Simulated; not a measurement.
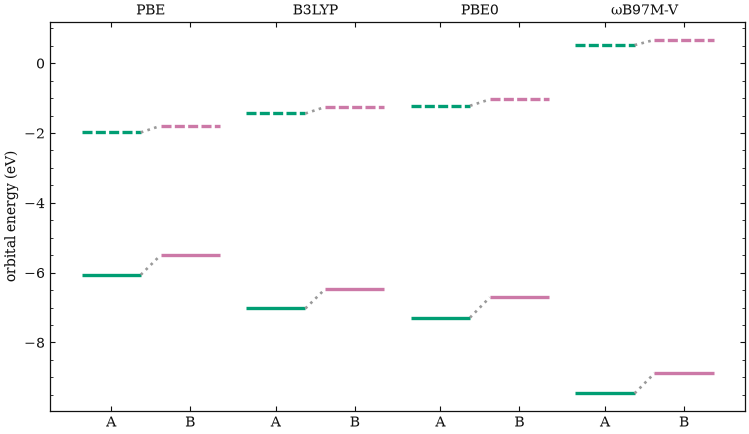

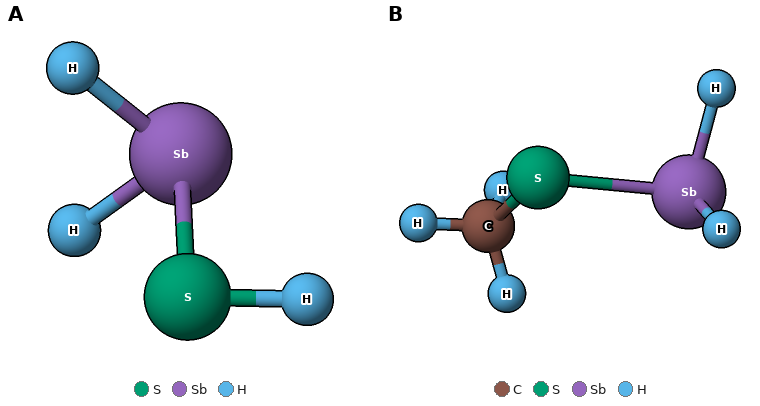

One change: A, SbH₃S (SMILES [SH][SbH2]), becomes B, CH₅SSb (SMILES C[S][SbH2]). H on S is replaced by CH₃. HOMO (solid) and LUMO (dashed) computed in def2-TZVPP at PBE0-D4/def2-TZVP geometries, both minima by their frequencies, gas phase. Empty levels above zero depend strongly on the basis.

> What does the change do to HOMO and LUMO?

PBE: the HOMO rises by 0.56 eV, the LUMO rises by 0.19 eV, and the separation goes from 4.08 to 3.71 eV. B3LYP: the HOMO rises by 0.56 eV, the LUMO rises by 0.19 eV, and the separation goes from 5.59 to 5.21 eV. PBE0: the HOMO rises by 0.58 eV, the LUMO rises by 0.18 eV, and the separation goes from 6.07 to 5.67 eV. ωB97M-V: the HOMO rises by 0.57 eV, the LUMO rises by 0.15 eV, and the separation goes from 9.98 to 9.55 eV.

> Do the functionals agree on the effect?

They agree on the direction for both levels; the HOMO shift lies between 0.56 and 0.58 eV and the LUMO shift between 0.15 and 0.19 eV, while the separations themselves differ by up to 5.9 eV between functionals.

Known limits of this run: core potentials past krypton; spin-orbit coupling is left out, and with Sb it can shift these values.
